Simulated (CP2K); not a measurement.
# Mercaptoethylene: bond lengths and angles

Mercaptoethylene (C₂H₄S), its geometry optimised with PBE in CP2K. Hydrogen atoms carry no label.

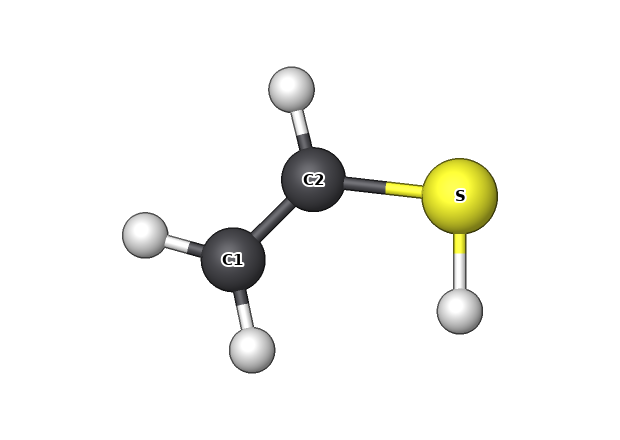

Among the bonds without hydrogen the shortest is a C–C bond with 1.340 Å, the longest a C–S bond with 1.754 Å.

| bond | length (Å) |
| --- | --- |
| C1–C2 | 1.340 |
| C2–S | 1.754 |

```
  angle  degrees
C1–C2–S    128.8
```

Run time: 84 s on 2 threads of Arm Neoverse V1, shared host (CP2K, relaxation, PBE, C2H4S, 7 atoms, basis TZV2P-MOLOPT).
